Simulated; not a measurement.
# C₇H₇F: geometry relaxation

C₇H₇F, computed with RKS PBE0-D4/def2-TZVP.

Figures and captions count atoms from 1; the log counts them from 0 in places.

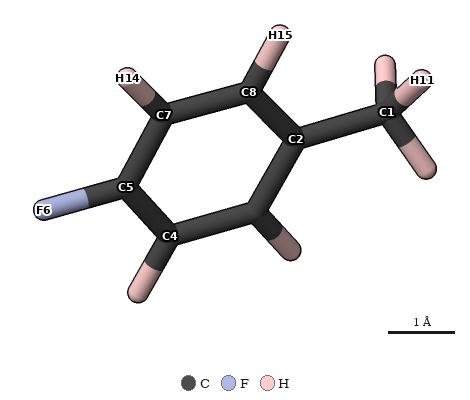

Fig. 1: The starting structure (stick view, seen at a tilt; atoms are numbered from 1 in the order of the input). Bond lengths as drawn: C–C 1.40 to 1.51 Å, C–F 1.35 Å and C–H 1.10 to 1.11 Å.

## The input
```yaml
crystal:
  periodic: [false, false, false]
  atoms:
    - { symbol: C, position_ang: [2.96447483, -0.31709702, -0.07704423] }
    - { symbol: C, position_ang: [1.46637198, -0.15429615, -0.01933602] }
    - { symbol: C, position_ang: [0.61893652, -1.26851836, 0.15260663] }
    - { symbol: C, position_ang: [-0.77640075, -1.13277179, 0.17362785] }
    - { symbol: C, position_ang: [-1.33418705, 0.1412899, 0.0205451] }
    - { symbol: F, position_ang: [-2.6744118, 0.28334326, 0.04388998] }
    - { symbol: C, position_ang: [-0.52711533, 1.27213416, -0.14583755] }
    - { symbol: C, position_ang: [0.86583645, 1.11368943, -0.16386653] }
    - { symbol: H, position_ang: [3.30620409, -1.18314299, 0.5236992] }
    - { symbol: H, position_ang: [3.31183707, -0.48813007, -1.11926987] }
    - { symbol: H, position_ang: [3.4894677, 0.58522849, 0.29436482] }
    - { symbol: H, position_ang: [1.06120608, -2.26980227, 0.27609736] }
    - { symbol: H, position_ang: [-1.43880186, -1.99985074, 0.3089273] }
    - { symbol: H, position_ang: [-0.99728268, 2.25981652, -0.25690783] }
    - { symbol: H, position_ang: [1.50402476, 2.00243762, -0.29139621] }
basis:
  gaussian: { orbitals: def2-TZVP }
hamiltonian:
  xc: pbe0
  dispersion: d4
relax:
  f_tol: 0.004
  max_steps: 150
```

Machine: 4 threads of Arm Neoverse V2, 24 GiB of memory available, shared host.

Run as:
```bash
dft run input.yaml --threads 4 --pin off --max-ram 10240MiB --backend cpu --events-out ev --progress --plain --runs-dir out
```

## Log
```
The last accepted step is kept in [file] (removed where the run ends without a failure and the disk answers)
Engine: dft, aarch64-unknown-linux-gnu
Functional definition: PBE0
  parameter a = 0.25
  parameter kappa = 0.804
  parameter beta = 0.06672455060314922
  exchange = (1 - a)*pbe_x(kappa = kappa, mu = beta*pi^2/3) + a*exact_x
  correlation = pbe_c(beta = beta)
1724 factors; their error is unknown
mean field evaluation 1: about -10071.9730 eV, gradient 6.6e1 eV
mean field evaluation 2: about -10068.4812 eV, gradient 7.4e1 eV
mean field evaluation 4: about -10082.2129 eV, gradient 5.6e0 eV
mean field evaluation 8: about -10082.2851 eV, gradient 7.0e-1 eV
mean field evaluation 16: about -10082.2858 eV, gradient 9.3e-5 eV
mean field -10082.28579332 eV, -370.5171688859 hartree, gradient 3.0e-5 eV, S^2 0.000000; 0 other end points of the search recorded, 0 dependent functions left out
the calculation of the forces begins
reference -10082.28582676 eV, -370.5171701145 hartree; 29, 29 occupied and 261, 261 virtual orbitals, 1724 factors
relax step   1: F+E_penalty+E_count = -10082.61063846 eV  Δ(F+E_penalty+E_count) = +0.000e0 eV  max|allowed force component| = 6.584e-1 eV/Å  Δτ_max = 0.0000 Å  (31 SCF iters, accepted)
these checks for a lower state are left out or cut short: starts, cluster_reference, orbital_swaps, neighbouring_geometries, increment
1724 factors; their error is unknown
mean field -10082.36386307 eV, -370.5200378962 hartree, gradient 1.9e-5 eV, S^2 0.000000; 0 other end points of the search recorded, 0 dependent functions left out
the calculation of the forces begins
reference -10082.36389625 eV, -370.5200391154 hartree; 29, 29 occupied and 261, 261 virtual orbitals, 1724 factors
relax step   2: F+E_penalty+E_count = -10082.69112745 eV  Δ(F+E_penalty+E_count) = -8.049e-2 eV  max|allowed force component| = 2.020e-1 eV/Å  Δτ_max = 0.0283 Å  (34 SCF iters, accepted)
these checks for a lower state are left out or cut short: starts, cluster_reference, orbital_swaps, neighbouring_geometries, increment
1724 factors; their error is unknown
mean field evaluation 32: about -10082.3690 eV, gradient 1.9e-5 eV
mean field -10082.36900384 eV, -370.5202268160 hartree, gradient 1.9e-5 eV, S^2 0.000000; 0 other end points of the search recorded, 0 dependent functions left out
the calculation of the forces begins
reference -10082.36903692 eV, -370.5202280317 hartree; 29, 29 occupied and 261, 261 virtual orbitals, 1724 factors
relax step   3: F+E_penalty+E_count = -10082.69708242 eV  Δ(F+E_penalty+E_count) = -5.955e-3 eV  max|allowed force component| = 2.560e-2 eV/Å  Δτ_max = 0.0097 Å  (35 SCF iters, accepted)
these checks for a lower state are left out or cut short: starts, cluster_reference, orbital_swaps, neighbouring_geometries, increment
1724 factors; their error is unknown
mean field -10082.36904233 eV, -370.5202282306 hartree, gradient 1.9e-5 eV, S^2 0.000000; 0 other end points of the search recorded, 0 dependent functions left out
the calculation of the forces begins
reference -10082.36907542 eV, -370.5202294464 hartree; 29, 29 occupied and 261, 261 virtual orbitals, 1724 factors
relax step   4: F+E_penalty+E_count = -10082.69710681 eV  Δ(F+E_penalty+E_count) = -2.439e-5 eV  max|allowed force component| = 1.739e-2 eV/Å  Δτ_max = 0.0024 Å  (35 SCF iters, accepted)
these checks for a lower state are left out or cut short: starts, cluster_reference, orbital_swaps, neighbouring_geometries, increment
1724 factors; their error is unknown
mean field -10082.36905848 eV, -370.5202288241 hartree, gradient 1.9e-5 eV, S^2 0.000000; 0 other end points of the search recorded, 0 dependent functions left out
the calculation of the forces begins
reference -10082.36909157 eV, -370.5202300399 hartree; 29, 29 occupied and 261, 261 virtual orbitals, 1724 factors
relax step   5: F+E_penalty+E_count = -10082.69711863 eV  Δ(F+E_penalty+E_count) = -1.182e-5 eV  max|allowed force component| = 9.417e-4 eV/Å  Δτ_max = 0.0009 Å  (35 SCF iters, accepted)
1724 factors; their error is unknown
mean field evaluation 64: about -10082.3691 eV, gradient 9.8e-3 eV
```

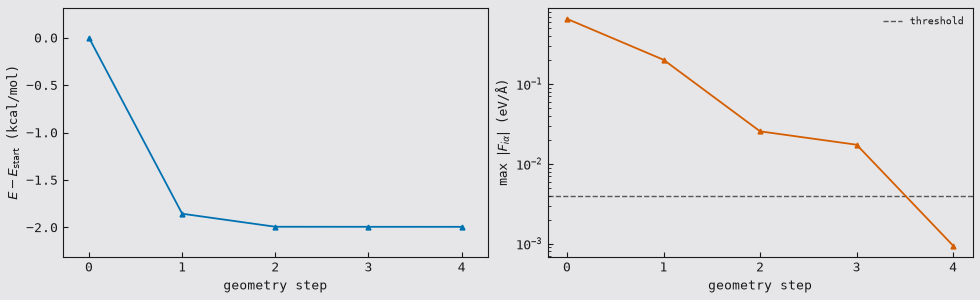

Fig. 2: Progress of the relaxation, step by step (the first geometry is step 0 here and step 1 in the log).

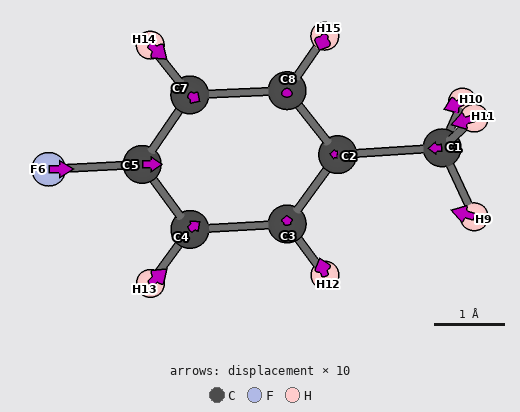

Fig. 3: The starting structure with the displacements as pink arrows, magnified 10 times (ball-and-stick view, seen at a tilt). The two geometries are laid on each other by the best rigid fit. After 4 geometry steps the energy has fallen by 1.99 kcal/mol. The largest force component goes from 0.66 to 0.00094 eV/Å. The largest moves after the best rigid fit, 0.037 Å, are those of F6, H9, H13 and H14. Largest moves by element: F 0.037 Å, H 0.037 Å, C 0.030 Å. Among the contacts that change: C4–C5 1.399 → 1.380 Å, C2–C3 1.410 → 1.392 Å, C1–H10 1.112 → 1.095 Å, C3–H12 1.102 → 1.085 Å. (Atoms are counted from 1 in the order of the input.)

```
mean field -10082.36905848 eV, -370.5202288241 hartree, gradient 1.9e-5 eV, S^2 0.000000; 1 other end points of the search recorded, 0 dependent functions left out
the calculation of the forces begins
reference -10082.36909157 eV, -370.5202300399 hartree; 29, 29 occupied and 261, 261 virtual orbitals, 1724 factors
Total energy: -10082.69715171 eV, -370.5322860279 hartree
Atom 0 at     2.943238    -0.314872    -0.076914 Å, force    -0.000922     0.000036    -0.000436 eV/Å
Atom 1 at     1.454236    -0.153342    -0.022020 Å, force     0.000942    -0.000089    -0.000075 eV/Å
Atom 2 at     0.619936    -1.254165     0.148285 Å, force    -0.000201    -0.000147    -0.000448 eV/Å
Atom 3 at    -0.759677    -1.120817     0.171113 Å, force     0.000291     0.000032     0.000040 eV/Å
Atom 4 at    -1.304293     0.138389     0.022052 Å, force     0.000338     0.000014     0.000422 eV/Å
Atom 5 at    -2.637213     0.279702     0.045829 Å, force    -0.000888     0.000090    -0.000010 eV/Å
Atom 6 at    -0.513255     1.256846    -0.144707 Å, force     0.000257    -0.000084    -0.000028 eV/Å
Atom 7 at     0.863779     1.098888    -0.164273 Å, force    -0.000145     0.000068    -0.000323 eV/Å
Atom 8 at     3.273029    -1.167298     0.519734 Å, force    -0.000015    -0.000040     0.000110 eV/Å
Atom 9 at     3.283302    -0.483274    -1.103525 Å, force     0.000233    -0.000036    -0.000001 eV/Å
Atom 10 at     3.453827     0.575876     0.293606 Å, force    -0.000009     0.000075     0.000085 eV/Å
Atom 11 at     1.056476    -2.240241     0.268211 Å, force    -0.000013     0.000172     0.000502 eV/Å
Atom 12 at    -1.411120    -1.975322     0.306423 Å, force     0.000092     0.000031    -0.000177 eV/Å
Atom 13 at    -0.975258     2.230426    -0.252229 Å, force     0.000082    -0.000082    -0.000131 eV/Å
Atom 14 at     1.493151     1.973537    -0.291483 Å, force    -0.000041    -0.000038     0.000471 eV/Å
Dipole moment:     0.383387    -0.041406    -0.013272 e Å
```

## Trajectory as extended XYZ (Å, eV, eV/Å), 5 frames, from step=1 to step=5
```
15
Properties=species:S:1:pos:R:3:forces:R:3 step=1 energy=-10082.61064
C     2.9645   -0.3171   -0.0770    0.2959  -0.0375  -0.0576
C     1.4664   -0.1543   -0.0193   -0.5758   0.0604   0.0032
C     0.6189   -1.2685    0.1526   -0.0313   0.2778  -0.0323
C    -0.7764   -1.1328    0.1736   -0.0055   0.2809  -0.0456
C    -1.3342    0.1413    0.0205    0.6584  -0.0665   0.0146
F    -2.6744    0.2833    0.0439    0.4530  -0.0490  -0.0142
C    -0.5271    1.2721   -0.1458   -0.0629  -0.2758   0.0283
C     0.8658    1.1137   -0.1639   -0.0878  -0.2648   0.0402
H     3.3062   -1.1831    0.5237   -0.2006   0.4188  -0.2680
H     3.3118   -0.4881   -1.1193   -0.2035   0.0851   0.4968
H     3.4895    0.5852    0.2944   -0.2877  -0.4237  -0.1584
H     1.0612   -2.2698    0.2761   -0.2318   0.5168  -0.0657
H    -1.4388   -1.9999    0.3089    0.3549   0.4369  -0.0648
H    -0.9973    2.2598   -0.2569    0.2577  -0.5011   0.0598
H     1.5040    2.0024   -0.2914   -0.3329  -0.4584   0.0637
15
Properties=species:S:1:pos:R:3:forces:R:3 step=2 energy=-10082.69113
C     2.9480   -0.3154   -0.0771    0.1104  -0.0140  -0.0209
C     1.4575   -0.1537   -0.0218   -0.1791   0.0195   0.0051
C     0.6198   -1.2580    0.1493    0.0147   0.0783  -0.0134
C    -0.7633   -1.1241    0.1717   -0.0400   0.0927  -0.0016
C    -1.3118    0.1393    0.0227    0.2020  -0.0235  -0.0190
F    -2.6465    0.2804    0.0440    0.1163  -0.0115   0.0044
C    -0.5161    1.2608   -0.1451   -0.0579  -0.0799   0.0215
C     0.8644    1.1028   -0.1642   -0.0017  -0.0807   0.0074
H     3.2805   -1.1715    0.5212   -0.0526   0.1197  -0.0792
H     3.2907   -0.4845   -1.1080   -0.0580   0.0254   0.1502
H     3.4620    0.5787    0.2942   -0.0778  -0.1227  -0.0477
H     1.0576   -2.2480    0.2698   -0.0587   0.1359  -0.0161
H    -1.4179   -1.9815    0.3080    0.0969   0.1161  -0.0210
H    -0.9806    2.2381   -0.2525    0.0709  -0.1346   0.0123
H     1.4959    1.9810   -0.2920   -0.0853  -0.1207   0.0181
15
Properties=species:S:1:pos:R:3:forces:R:3 step=3 energy=-10082.69708
C     2.9431   -0.3149   -0.0772    0.0036  -0.0003   0.0006
C     1.4543   -0.1533   -0.0218   -0.0018  -0.0001  -0.0024
C     0.6199   -1.2539    0.1485    0.0039  -0.0038   0.0029
C    -0.7595   -1.1205    0.1714   -0.0097  -0.0041  -0.0125
C    -1.3045    0.1382    0.0205    0.0111   0.0023   0.0256
F    -2.6371    0.2797    0.0460   -0.0075  -0.0002  -0.0075
C    -0.5131    1.2566   -0.1444   -0.0091   0.0025  -0.0136
C     0.8637    1.0987   -0.1640    0.0048   0.0035   0.0024
H     3.2733   -1.1672    0.5191   -0.0001  -0.0039   0.0035
H     3.2832   -0.4833   -1.1037   -0.0008  -0.0006  -0.0052
H     3.4540    0.5756    0.2931    0.0008   0.0047   0.0024
H     1.0564   -2.2398    0.2693    0.0016  -0.0044   0.0000
H    -1.4112   -1.9748    0.3060   -0.0002  -0.0049   0.0032
H    -0.9754    2.2299   -0.2525    0.0009   0.0055   0.0019
H     1.4930    1.9734   -0.2903    0.0024   0.0038  -0.0013
15
Properties=species:S:1:pos:R:3:forces:R:3 step=4 energy=-10082.69711
C     2.9432   -0.3149   -0.0769    0.0030  -0.0003  -0.0003
C     1.4543   -0.1533   -0.0219   -0.0028   0.0003  -0.0003
C     0.6200   -1.2541    0.1483    0.0019  -0.0010  -0.0003
C    -0.7596   -1.1208    0.1710   -0.0049   0.0012   0.0083
C    -1.3044    0.1385    0.0230    0.0070  -0.0030  -0.0174
F    -2.6372    0.2796    0.0452   -0.0033   0.0010   0.0053
C    -0.5132    1.2567   -0.1448   -0.0048   0.0020   0.0083
C     0.8638    1.0988   -0.1642    0.0021   0.0004  -0.0008
H     3.2731   -1.1673    0.5196   -0.0003  -0.0004   0.0006
H     3.2833   -0.4832   -1.1035   -0.0002  -0.0001  -0.0008
H     3.4539    0.5758    0.2935   -0.0002   0.0006   0.0005
H     1.0564   -2.2402    0.2683    0.0003  -0.0007  -0.0003
H    -1.4112   -1.9751    0.3064    0.0007  -0.0015  -0.0011
H    -0.9753    2.2303   -0.2522    0.0010   0.0010  -0.0014
H     1.4931    1.9735   -0.2914    0.0004   0.0006  -0.0003
15
Properties=species:S:1:pos:R:3:forces:R:3 step=5 energy=-10082.69712
C     2.9432   -0.3149   -0.0769   -0.0009   0.0000  -0.0004
C     1.4542   -0.1533   -0.0220    0.0009  -0.0001  -0.0001
C     0.6199   -1.2542    0.1483   -0.0002  -0.0001  -0.0004
C    -0.7597   -1.1208    0.1711    0.0003   0.0000   0.0000
C    -1.3043    0.1384    0.0221    0.0003   0.0000   0.0004
F    -2.6372    0.2797    0.0458   -0.0009   0.0001   0.0000
C    -0.5133    1.2568   -0.1447    0.0003  -0.0001   0.0000
C     0.8638    1.0989   -0.1643   -0.0001   0.0001  -0.0003
H     3.2730   -1.1673    0.5197    0.0000   0.0000   0.0001
H     3.2833   -0.4833   -1.1035    0.0002   0.0000   0.0000
H     3.4538    0.5759    0.2936    0.0000   0.0001   0.0001
H     1.0565   -2.2402    0.2682    0.0000   0.0002   0.0005
H    -1.4111   -1.9753    0.3064    0.0001   0.0000  -0.0002
H    -0.9753    2.2304   -0.2522    0.0001  -0.0001  -0.0001
H     1.4932    1.9735   -0.2915    0.0000   0.0000   0.0005
```

## Summary

```csv
quantity,value
outcome,converged
total energy,−10082.6972 eV
mean-field energy,−10082.3691 eV
SCF solution under orbital rotations,stable
largest force (length of the vector) at the end,0.001 eV/Å
wall time,40 s (CPU time 2.6 min)
peak memory,1.1 GiB
```
